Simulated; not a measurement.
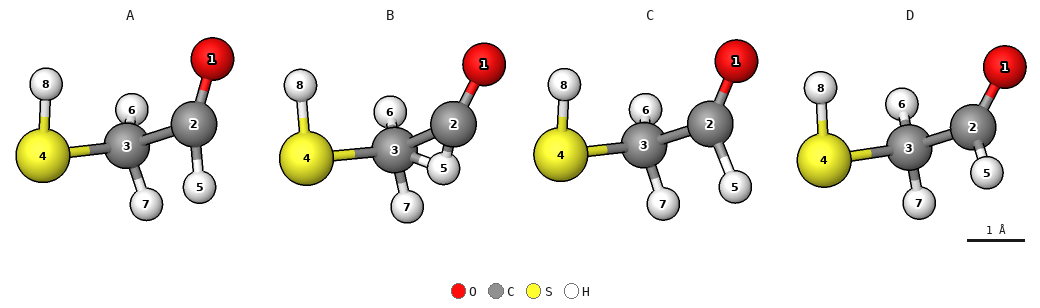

4 geometries from one relaxation of C2H4OS, in shuffled order. The picture is a ball-and-stick view, seen from a free direction.



Theory: RKS PBE-D4/def2-SVP. (force threshold 0.03 eV/Å; at most 250 steps)

> Order the frames from highest to lowest energy.

B, A, C, D. They are steps 0, 3, 5, 16, at +7.298 eV, +2.651 eV, +0.613 eV relative to the last. H5 moves most after the best rigid fit: 1.08 Å. Largest moves by element: H 1.08 Å, C 0.23 Å, O 0.16 Å, S 0.08 Å. Among the contacts that change: C3–H5 1.060 → 2.227 Å, C2–H5 0.932 → 1.132 Å, C3–S4 1.812 → 1.838 Å, S4–H8 1.343 → 1.364 Å. Bonds break: C3–H5 (1.06 → 2.23 Å). Among the angles between lasting bonds that change: C3–C2–H5 44.4° → 113.7°, O1–C2–H5 144.1° → 122.1°. After 14 accepted moves (16 points after the start) the energy has fallen by 7.298 eV. The largest force component goes from 12 to 0.0076 eV/Å. The line search rejected the trial steps at points 7, 13 of the run, counted from 0.

Run time: the run behind this (8 atoms in its input) took 20 s on 2 threads of Arm Neoverse V2. Launch command: `dft run in.yaml --threads 2 --pin off --events-out ev --progress --plain --max-ram 4352MiB`. The host was shared, and the program was a development build.
